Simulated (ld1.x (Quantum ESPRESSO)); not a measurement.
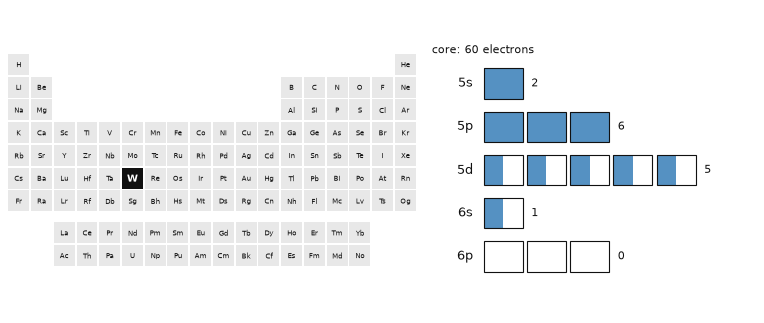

Left, the place of tungsten in the periodic table; right, the valence shells of the reference configuration: a box for each of the 2l + 1 orbitals, shaded by the share of the shell that is filled, with the electron count at the right.

# Pseudopotential generation: W (part 1 of 2)

System: tungsten (W, Z = 74), core [Kr] 4d10 4f14, reference valence 5s2 5p6 5d5 6s1 6p0, valence charge 14.
Method: TM potential, PBE, fully relativistic, made with ld1.x (Quantum ESPRESSO) 7.5.

**Input file**
```
 &input
   title='W', zed=74., rel=2, dft='PBE', iswitch=3,
   config='[Xe] 4f14 5d5 6s1 6p0', rel_dist='average',
   nld=5, rlderiv=1.80, eminld=-8.0, emaxld=5.0, deld=0.04
 /
 &inputp
   pseudotype=2, tm=.true., lloc=-1, rcloc=1.45,
   nlcc=.true.,
   file_pseudopw='W.UPF', file_wfcaegen='ae.wfc', file_wfcncgen='nc.wfc', file_beta='beta', file_chi='chi'
 /
3
5S  1  0   2.00   0.00  1.55  1.55  0.0
5P  2  1   6.00   0.00  1.15  1.15  0.0
5D  3  2   5.00   0.00  1.65  1.65  0.0
 &test
   configts(1)='5s2 5p6 5d5 6s1 6p0'
 /
```

**Input of the test run**
```
 &input
   title='W', zed=74., rel=2, dft='PBE', iswitch=2,
   config='[Xe] 4f14 5d5 6s1 6p0', rel_dist='average'
 /
 &test
   file_pseudo='W.UPF', nconf=8,
   configts(1)='5s2 5p6 5d5 6s1 6p0',
   configts(2)='5s2 5p6 5d4 6s2 6p0',
   configts(3)='5s2 5p6 5d4 6s1 6p0',
   configts(4)='5s2 5p6 5d4 6s0 6p0',
   configts(5)='5s2 5p6 5d4 6s0 6p1',
   configts(6)='5s2 5p6 5d5 6s0 6p0',
   configts(7)='5s2 5p6 5d2 6s0 6p0',
   configts(8)='5s2 5p6 5d3 6s2 6p1'
 /
```

Command:
```bash
ld1.x < W.in > W.out
```

**Log**
```
     Program LD1 v.7.5
     --------------------------- All-electron run ----------------------------

     W
     dirac relativistic calculation

     atomic number is 74.00
     dft =PBE   lsd =0 sic =0 latt =0  beta=0.20 tr2=1.0E-14
     Exchange-correlation= PBE
                           (   1   4   3   4   0   0   0)
     mesh =1273 r(mesh) =  99.08072 a.u. xmin = -7.00 dx = 0.01250
     1 Ry =  13.60569312 eV, c = 137.03599908

     n l j   nl                  e(Ry)          e(Ha)          e(eV)
     Spin orbit split results
     1 0 0.5 1S 1( 2.00)     -5100.6647     -2550.3324    -69398.0790
     2 0 0.5 2S 1( 2.00)      -879.6203      -439.8102    -11967.8443
     2 1 0.5 2P 1( 2.00)      -841.0560      -420.5280    -11443.1497
     2 1 1.5 2P 1( 4.00)      -741.6200      -370.8100    -10090.2546
     3 0 0.5 3S 1( 2.00)      -202.4575      -101.2287     -2754.5745
     3 1 0.5 3P 1( 2.00)      -185.3041       -92.6521     -2521.1914
     3 1 1.5 3P 1( 4.00)      -163.8023       -81.9011     -2228.6432
     4 0 0.5 4S 1( 2.00)       -41.6513       -20.8257      -566.6953
     4 1 0.5 4P 1( 2.00)       -34.5404       -17.2702      -469.9462
     4 1 1.5 4P 1( 4.00)       -29.5577       -14.7788      -402.1525
     3 2 1.5 3D 1( 4.00)      -134.9636       -67.4818     -1836.2727
     3 2 2.5 3D 1( 6.00)      -130.2884       -65.1442     -1772.6642
     5 0 0.5 5S 1( 2.00)        -5.6567        -2.8284       -76.9639
     5 1 0.5 5P 1( 2.00)        -3.5597        -1.7798       -48.4316
     5 1 1.5 5P 1( 4.00)        -2.8441        -1.4221       -38.6962
     4 2 1.5 4D 1( 4.00)       -17.8903        -8.9452      -243.4101
     4 2 2.5 4D 1( 6.00)       -16.9723        -8.4862      -230.9201
     4 3 2.5 4F 1( 6.00)        -2.3814        -1.1907       -32.4012
     4 3 3.5 4F 1( 8.00)        -2.2171        -1.1085       -30.1645
     5 2 1.5 5D 1( 2.00)        -0.2746        -0.1373        -3.7365
     5 2 2.5 5D 1( 3.00)        -0.2258        -0.1129        -3.0715
     6 0 0.5 6S 1( 1.00)        -0.3788        -0.1894        -5.1541
     6 1 0.5 6P 1( 0.00)        -0.1062        -0.0531        -1.4453
     6 1 1.5 6P 1( 0.00)        -0.0768        -0.0384        -1.0446
     Averaged results
     1 0     1S 1( 2.00)     -5100.6647     -2550.3324    -69398.0790
     2 0     2S 1( 2.00)      -879.6203      -439.8102    -11967.8443
     2 1     2P 1( 6.00)      -774.7654      -387.3827    -10541.2197
     3 0     3S 1( 2.00)      -202.4575      -101.2287     -2754.5745
     3 1     3P 1( 6.00)      -170.9696       -85.4848     -2326.1593
     4 0     4S 1( 2.00)       -41.6513       -20.8257      -566.6953
     4 1     4P 1( 6.00)       -31.2186       -15.6093      -424.7504
     3 2     3D 1(10.00)      -132.1585       -66.0792     -1798.1076
     5 0     5S 1( 2.00)        -5.6567        -2.8284       -76.9639
     5 1     5P 1( 6.00)        -3.0826        -1.5413       -41.9413
     4 2     4D 1(10.00)       -17.3395        -8.6698      -235.9161
     4 3     4F 1(14.00)        -2.2875        -1.1438       -31.1231
     5 2     5D 1( 5.00)        -0.2453        -0.1227        -3.3375
     6 0     6S 1( 1.00)        -0.3788        -0.1894        -5.1541
     6 1     6P 1( 0.00)        -0.0866        -0.0433        -1.1782

     final scf error:  3.8E-15 reached in  28 iterations

     Etot =  -32331.646641 Ry,  -16165.823321 Ha, -439894.462362 eV

     Ekin =   36435.768389 Ry,   18217.884194 Ha,  495733.883399 eV
     Encl =  -80780.270944 Ry,  -40390.135472 Ha,-1099071.576861 eV
     Eh   =   12663.196215 Ry,    6331.598107 Ha,  172291.561652 eV
     Exc  =    -650.340300 Ry,    -325.170150 Ha,   -8848.330552 eV

     normalization and overlap integrals

     s(1S/1S) =  1.000000  <r> =   0.0183  <r2> =    0.0005  r(max) =   0.0115
     s(2S/2S) =  1.000000  <r> =   0.0769  <r2> =    0.0071  r(max) =   0.0661
     s(2P/2P) =  1.000000  <r> =   0.0637  <r2> =    0.0050  r(max) =   0.0496
     s(2P/2P) =  1.000000  <r> =   0.0716  <r2> =    0.0062  r(max) =   0.0555
     s(3S/3S) =  1.000000  <r> =   0.2005  <r2> =    0.0461  r(max) =   0.1865
     s(3P/3P) =  1.000000  <r> =   0.1906  <r2> =    0.0423  r(max) =   0.1731
     s(3P/3P) =  1.000000  <r> =   0.2053  <r2> =    0.0489  r(max) =   0.1865
     s(4S/4S) =  1.000000  <r> =   0.4494  <r2> =    0.2282  r(max) =   0.4204
     s(4P/4P) =  1.000000  <r> =   0.4546  <r2> =    0.2355  r(max) =   0.4204
     s(4P/4P) =  1.000000  <r> =   0.4878  <r2> =    0.2708  r(max) =   0.4531
     s(3D/3D) =  1.000000  <r> =   0.1797  <r2> =    0.0379  r(max) =   0.1471
     s(3D/3D) =  1.000000  <r> =   0.1842  <r2> =    0.0397  r(max) =   0.1508
     s(5S/5S) =  1.000000  <r> =   1.0697  <r2> =    1.2871  r(max) =   0.9593
     s(5P/5P) =  1.000000  <r> =   1.1814  <r2> =    1.5842  r(max) =   1.0340
     s(5P/5P) =  1.000000  <r> =   1.2883  <r2> =    1.8869  r(max) =   1.1145
     s(4D/4D) =  1.000000  <r> =   0.5047  <r2> =    0.2955  r(max) =   0.4475
     s(4D/4D) =  1.000000  <r> =   0.5161  <r2> =    0.3088  r(max) =   0.4588
     s(4F/4F) =  1.000000  <r> =   0.6034  <r2> =    0.4578  r(max) =   0.4257
     s(4F/4F) =  1.000000  <r> =   0.6132  <r2> =    0.4738  r(max) =   0.4310
     s(5D/5D) =  1.000000  <r> =   2.1199  <r2> =    5.5919  r(max) =   1.4858
     s(5D/5D) =  1.000000  <r> =   2.2440  <r2> =    6.3226  r(max) =   1.5425
     s(6S/6S) =  1.000000  <r> =   3.2769  <r2> =   12.3251  r(max) =   2.7073
     s(6P/6P) =  1.000000  <r> =   4.7367  <r2> =   26.5374  r(max) =   3.6090
     s(6P/6P) =  1.000000  <r> =   5.3502  <r2> =   33.9044  r(max) =   4.0895

     ------------------------ End of All-electron run ------------------------

     --------------------- Generating NC pseudopotential ---------------------

      Generating local potential from pseudized AE potential:
      Matching radius rcloc =   1.4500

      Local pseudo, rcloc= 1.449 Estimated cut-off energy=    11.99 Ry

      Computing core charge for nlcc:

       r > 0.86 : true rho core
       r < 0.86 : rho core = a sin(br)/r    a=  35.09  b=   3.09

      Integrated core pseudo-charge :  14.41

     Fully relativistic calculation: |psi|^2

     Wfc 5S LC norm =  0.99957511 SC norm =  0.00042382 missing  0.00000108

     Wfc 5P LC norm =  0.99965248 SC norm =  0.00034682 missing  0.00000070

     Wfc 5P LC norm =  0.99970488 SC norm =  0.00029074 missing  0.00000438

     Wfc 5D LC norm =  0.99988226 SC norm =  0.00011717 missing  0.00000057

     Wfc 5D LC norm =  0.99989349 SC norm =  0.00009256 missing  0.00001395

      Wfc   5S  rcut= 1.562  Using Troullier-Martins method

      Wfc   5P  rcut= 1.157  Using Troullier-Martins method

      Wfc   5P  rcut= 1.157  Using Troullier-Martins method

      Wfc   5D  rcut= 1.642  Using Troullier-Martins method

      Wfc   5D  rcut= 1.642  Using Troullier-Martins method

     ------------------- End of pseudopotential generation -------------------

     --------------------------- All-electron run ----------------------------

     W
     dirac relativistic calculation

     atomic number is 74.00
     dft =PBE   lsd =0 sic =0 latt =0  beta=0.20 tr2=1.0E-14
     Exchange-correlation= PBE
                           (   1   4   3   4   0   0   0)
     mesh =1273 r(mesh) =  99.08072 a.u. xmin = -7.00 dx = 0.01250
     1 Ry =  13.60569312 eV, c = 137.03599908

     n l j   nl                  e(Ry)          e(Ha)          e(eV)
     Spin orbit split results
     1 0 0.5 1S 1( 2.00)     -5100.6647     -2550.3324    -69398.0790
     2 0 0.5 2S 1( 2.00)      -879.6203      -439.8102    -11967.8443
     2 1 0.5 2P 1( 2.00)      -841.0560      -420.5280    -11443.1497
     2 1 1.5 2P 1( 4.00)      -741.6200      -370.8100    -10090.2546
     3 0 0.5 3S 1( 2.00)      -202.4575      -101.2287     -2754.5745
     3 1 0.5 3P 1( 2.00)      -185.3041       -92.6521     -2521.1914
     3 1 1.5 3P 1( 4.00)      -163.8023       -81.9011     -2228.6432
     4 0 0.5 4S 1( 2.00)       -41.6513       -20.8257      -566.6953
     4 1 0.5 4P 1( 2.00)       -34.5404       -17.2702      -469.9462
     4 1 1.5 4P 1( 4.00)       -29.5577       -14.7788      -402.1525
     3 2 1.5 3D 1( 4.00)      -134.9636       -67.4818     -1836.2727
     3 2 2.5 3D 1( 6.00)      -130.2884       -65.1442     -1772.6642
     5 0 0.5 5S 1( 2.00)        -5.6567        -2.8284       -76.9639
     5 1 0.5 5P 1( 2.00)        -3.5597        -1.7798       -48.4316
     5 1 1.5 5P 1( 4.00)        -2.8441        -1.4221       -38.6962
     4 2 1.5 4D 1( 4.00)       -17.8903        -8.9452      -243.4101
     4 2 2.5 4D 1( 6.00)       -16.9723        -8.4862      -230.9201
     4 3 2.5 4F 1( 6.00)        -2.3814        -1.1907       -32.4012
     4 3 3.5 4F 1( 8.00)        -2.2171        -1.1085       -30.1645
     5 2 1.5 5D 1( 2.00)        -0.2746        -0.1373        -3.7365
     5 2 2.5 5D 1( 3.00)        -0.2258        -0.1129        -3.0715
     6 0 0.5 6S 1( 1.00)        -0.3788        -0.1894        -5.1541
     6 1 0.5 6P 1( 0.00)        -0.1062        -0.0531        -1.4453
     6 1 1.5 6P 1( 0.00)        -0.0768        -0.0384        -1.0446
     Averaged results
     1 0     1S 1( 2.00)     -5100.6647     -2550.3324    -69398.0790
     2 0     2S 1( 2.00)      -879.6203      -439.8102    -11967.8443
     2 1     2P 1( 6.00)      -774.7654      -387.3827    -10541.2197
     3 0     3S 1( 2.00)      -202.4575      -101.2287     -2754.5745
     3 1     3P 1( 6.00)      -170.9696       -85.4848     -2326.1593
     4 0     4S 1( 2.00)       -41.6513       -20.8257      -566.6953
     4 1     4P 1( 6.00)       -31.2186       -15.6093      -424.7504
     3 2     3D 1(10.00)      -132.1585       -66.0792     -1798.1076
     5 0     5S 1( 2.00)        -5.6567        -2.8284       -76.9639
     5 1     5P 1( 6.00)        -3.0826        -1.5413       -41.9413
     4 2     4D 1(10.00)       -17.3395        -8.6698      -235.9161
     4 3     4F 1(14.00)        -2.2875        -1.1438       -31.1231
     5 2     5D 1( 5.00)        -0.2453        -0.1227        -3.3375
     6 0     6S 1( 1.00)        -0.3788        -0.1894        -5.1541
     6 1     6P 1( 0.00)        -0.0866        -0.0433        -1.1782

     final scf error:  3.8E-15 reached in  28 iterations

     Etot =  -32331.646641 Ry,  -16165.823321 Ha, -439894.462362 eV

     Ekin =   36435.768389 Ry,   18217.884194 Ha,  495733.883399 eV
     Encl =  -80780.270944 Ry,  -40390.135472 Ha,-1099071.576861 eV
     Eh   =   12663.196215 Ry,    6331.598107 Ha,  172291.561652 eV
     Exc  =    -650.340300 Ry,    -325.170150 Ha,   -8848.330552 eV

     normalization and overlap integrals

     s(1S/1S) =  1.000000  <r> =   0.0183  <r2> =    0.0005  r(max) =   0.0115
     s(2S/2S) =  1.000000  <r> =   0.0769  <r2> =    0.0071  r(max) =   0.0661
     s(2P/2P) =  1.000000  <r> =   0.0637  <r2> =    0.0050  r(max) =   0.0496
     s(2P/2P) =  1.000000  <r> =   0.0716  <r2> =    0.0062  r(max) =   0.0555
     s(3S/3S) =  1.000000  <r> =   0.2005  <r2> =    0.0461  r(max) =   0.1865
     s(3P/3P) =  1.000000  <r> =   0.1906  <r2> =    0.0423  r(max) =   0.1731
     s(3P/3P) =  1.000000  <r> =   0.2053  <r2> =    0.0489  r(max) =   0.1865
     s(4S/4S) =  1.000000  <r> =   0.4494  <r2> =    0.2282  r(max) =   0.4204
     s(4P/4P) =  1.000000  <r> =   0.4546  <r2> =    0.2355  r(max) =   0.4204
     s(4P/4P) =  1.000000  <r> =   0.4878  <r2> =    0.2708  r(max) =   0.4531
     s(3D/3D) =  1.000000  <r> =   0.1797  <r2> =    0.0379  r(max) =   0.1471
     s(3D/3D) =  1.000000  <r> =   0.1842  <r2> =    0.0397  r(max) =   0.1508
     s(5S/5S) =  1.000000  <r> =   1.0697  <r2> =    1.2871  r(max) =   0.9593
     s(5P/5P) =  1.000000  <r> =   1.1814  <r2> =    1.5842  r(max) =   1.0340
     s(5P/5P) =  1.000000  <r> =   1.2883  <r2> =    1.8869  r(max) =   1.1145
     s(4D/4D) =  1.000000  <r> =   0.5047  <r2> =    0.2955  r(max) =   0.4475
     s(4D/4D) =  1.000000  <r> =   0.5161  <r2> =    0.3088  r(max) =   0.4588
     s(4F/4F) =  1.000000  <r> =   0.6034  <r2> =    0.4578  r(max) =   0.4257
     s(4F/4F) =  1.000000  <r> =   0.6132  <r2> =    0.4738  r(max) =   0.4310
     s(5D/5D) =  1.000000  <r> =   2.1199  <r2> =    5.5919  r(max) =   1.4858
     s(5D/5D) =  1.000000  <r> =   2.2440  <r2> =    6.3226  r(max) =   1.5425
     s(6S/6S) =  1.000000  <r> =   3.2769  <r2> =   12.3251  r(max) =   2.7073
     s(6P/6P) =  1.000000  <r> =   4.7367  <r2> =   26.5374  r(max) =   3.6090
     s(6P/6P) =  1.000000  <r> =   5.3502  <r2> =   33.9044  r(max) =   4.0895

     ------------------------ End of All-electron run ------------------------

     Computing logarithmic derivative in   1.80346
     Computing logarithmic derivative in   1.80346
     Computing the partial wave expansion
     R is outside the sphere for l=    0 j= 0.50
     R is outside the sphere for l=    1 j= 0.50
     R is outside the sphere for l=    1 j= 1.50
     R is outside the sphere for l=    2 j= 1.50
     R is outside the sphere for l=    2 j= 2.50

     ---------------------- Testing the pseudopotential ----------------------

     W
     dirac relativistic calculation

     atomic number is 74.00   valence charge is 14.00
     dft =PBE   lsd =0 sic =0 latt =0  beta=0.20 tr2=1.0E-14
     mesh =1273 r(mesh) =  99.08072 xmin = -7.00 dx = 0.01250

     n l  j  nl             e AE (Ry)       e PS (Ry)    De AE-PS (Ry)
     1 0 0.5 5S   1( 2.00)       -5.65674       -5.65674        0.00000
     2 1 0.5 5P   1( 2.00)       -3.55966       -3.55964       -0.00002
     2 1 1.5 5P   1( 4.00)       -2.84412       -2.84420        0.00009
     3 2 1.5 5D   1( 2.00)       -0.27463       -0.27460       -0.00003
     3 2 2.5 5D   1( 3.00)       -0.22575       -0.22576        0.00001
     2 0 0.5 6S   1( 1.00)       -0.37882       -0.41841        0.03959  !
     3 1 0.5 6P   1( 0.00)       -0.10623       -0.10674        0.00051
     3 1 1.5 6P   1( 0.00)       -0.07678       -0.07752        0.00074

     eps = 2.8E-15  iter = 17

     Etot =  -32331.646641 Ry,  -16165.823321 Ha, -439894.462362 eV
     Etotps =  -169.534199 Ry,     -84.767100 Ha,   -2306.630287 eV

     Ekin =      41.712148 Ry,      20.856074 Ha,     567.522682 eV
     Encl =    -286.065935 Ry,    -143.032967 Ha,   -3892.125322 eV
     Ehrt =     109.331557 Ry,      54.665778 Ha,    1487.531611 eV
     Ecxc =     -51.911972 Ry,     -25.955986 Ha,    -706.298364 eV
     (Ecc =     -31.744570 Ry,     -15.872285 Ha,    -431.906876 eV)
     Epseu=      17.400003 Ry,       8.700002 Ha,     236.739106 eV

     ---------------------- End of pseudopotential test ----------------------
```

**Output of the test run (extracts)**
```
     ---------------------- Testing the pseudopotential ----------------------

     W
     dirac relativistic calculation

     atomic number is 74.00   valence charge is 14.00
     dft =PBE   lsd =0 sic =0 latt =0  beta=0.20 tr2=1.0E-14
     mesh =1273 r(mesh) =  99.08072 xmin = -7.00 dx = 0.01250

     n l  j  nl             e AE (Ry)       e PS (Ry)    De AE-PS (Ry)
     1 0 0.5 5S   1( 2.00)       -5.65674       -5.65674        0.00000
     2 1 0.5 5P   1( 2.00)       -3.55966       -3.55964       -0.00002
     2 1 1.5 5P   1( 4.00)       -2.84412       -2.84420        0.00009
     3 2 1.5 5D   1( 2.00)       -0.27463       -0.27460       -0.00003
     3 2 2.5 5D   1( 3.00)       -0.22575       -0.22576        0.00001
     2 0 0.5 6S   1( 1.00)       -0.37882       -0.41841        0.03959  !
     3 1 0.5 6P   1( 0.00)       -0.10623       -0.10674        0.00051
     3 1 1.5 6P   1( 0.00)       -0.07678       -0.07752        0.00074

     eps = 2.8E-15  iter = 17

     Etot =  -32331.646641 Ry,  -16165.823321 Ha, -439894.462361 eV
     Etotps =  -169.534199 Ry,     -84.767100 Ha,   -2306.630287 eV

     Ekin =      41.712148 Ry,      20.856074 Ha,     567.522682 eV
     Encl =    -286.065935 Ry,    -143.032967 Ha,   -3892.125322 eV
     Ehrt =     109.331557 Ry,      54.665778 Ha,    1487.531611 eV
     Ecxc =     -51.911972 Ry,     -25.955986 Ha,    -706.298364 eV
     (Ecc =     -31.744570 Ry,     -15.872285 Ha,    -431.906876 eV)
     Epseu=      17.400003 Ry,       8.700002 Ha,     236.739106 eV

     ---------------------- End of pseudopotential test ----------------------

     ---------------------- Testing the pseudopotential ----------------------

     W
     dirac relativistic calculation

     atomic number is 74.00   valence charge is 14.00
     dft =PBE   lsd =0 sic =0 latt =0  beta=0.20 tr2=1.0E-14
     mesh =1273 r(mesh) =  99.08072 xmin = -7.00 dx = 0.01250

     n l  j  nl             e AE (Ry)       e PS (Ry)    De AE-PS (Ry)
     1 0 0.5 5S   1( 2.00)       -5.79825       -5.76448       -0.03377  !
     2 1 0.5 5P   1( 2.00)       -3.69516       -3.66864       -0.02652  !
     2 1 1.5 5P   1( 4.00)       -2.97347       -2.94977       -0.02370  !
     3 2 1.5 5D   1( 1.60)       -0.36228       -0.34661       -0.01567  !
     3 2 2.5 5D   1( 2.40)       -0.30876       -0.29384       -0.01492  !
     2 0 0.5 6S   1( 2.00)       -0.42022       -0.45241        0.03219  !
     3 1 0.5 6P   1( 0.00)       -0.12637       -0.12058       -0.00579  !
     3 1 1.5 6P   1( 0.00)       -0.09123       -0.08705       -0.00418

     eps = 1.5E-15  iter = 17

     Etot =  -32331.759351 Ry,  -16165.879676 Ha, -439895.995857 eV
     Etotps =  -169.690181 Ry,     -84.845091 Ha,   -2308.752534 eV
     dEtot_ae =      -0.112710 Ry
     dEtot_ps =      -0.155982 Ry,   Delta E=       0.043272 Ry

     Ekin =      40.720008 Ry,      20.360004 Ha,     554.023937 eV
     Encl =    -284.680290 Ry,    -142.340145 Ha,   -3873.272662 eV
     Ehrt =     108.037810 Ry,      54.018905 Ha,    1469.929293 eV
     Ecxc =     -51.808923 Ry,     -25.904461 Ha,    -704.896305 eV
     (Ecc =     -31.744570 Ry,     -15.872285 Ha,    -431.906876 eV)
     Epseu=      18.041213 Ry,       9.020606 Ha,     245.463203 eV

     ---------------------- End of pseudopotential test ----------------------

     ---------------------- Testing the pseudopotential ----------------------

     W
     dirac relativistic calculation

     atomic number is 74.00   valence charge is 14.00
     dft =PBE   lsd =0 sic =0 latt =0  beta=0.20 tr2=1.0E-14
     mesh =1273 r(mesh) =  99.08072 xmin = -7.00 dx = 0.01250

     n l  j  nl             e AE (Ry)       e PS (Ry)    De AE-PS (Ry)
     1 0 0.5 5S   1( 2.00)       -6.34818       -6.34920        0.00102
     2 1 0.5 5P   1( 2.00)       -4.24626       -4.24930        0.00304
     2 1 1.5 5P   1( 4.00)       -3.52539       -3.52915        0.00376
     3 2 1.5 5D   1( 1.60)       -0.89651       -0.90225        0.00575  !
     3 2 2.5 5D   1( 2.40)       -0.83933       -0.84533        0.00600  !
     2 0 0.5 6S   1( 1.00)       -0.89527       -0.95807        0.06280  !
     3 1 0.5 6P   1( 0.00)       -0.54287       -0.55294        0.01007  !
     3 1 1.5 6P   1( 0.00)       -0.48500       -0.49613        0.01113  !

     eps = 7.7E-16  iter = 18

     Etot =  -32331.106060 Ry,  -16165.553030 Ha, -439887.107376 eV
     Etotps =  -168.990335 Ry,     -84.495167 Ha,   -2299.230637 eV
     dEtot_ae =       0.540581 Ry
     dEtot_ps =       0.543864 Ry,   Delta E=      -0.003283 Ry

     Ekin =      40.790911 Ry,      20.395455 Ha,     554.988613 eV
     Encl =    -276.374694 Ry,    -138.187347 Ha,   -3760.269278 eV
     Ehrt =     100.336738 Ry,      50.168369 Ha,    1365.150867 eV
     Ecxc =     -51.333510 Ry,     -25.666755 Ha,    -698.427977 eV
     (Ecc =     -31.744570 Ry,     -15.872285 Ha,    -431.906876 eV)
     Epseu=      17.590220 Ry,       8.795110 Ha,     239.327139 eV

     ---------------------- End of pseudopotential test ----------------------
```

(Continued in part 2.) Outcome of the run: generated; the Bessel test doesn't meet the 5d3/2 level; the pseudo-atom misses its reference levels by up to 0.54 eV (6s, which has no pseudo-wave of its own).

The calculation behind this took 1.9 s (wall time) on one thread (processor not recorded).
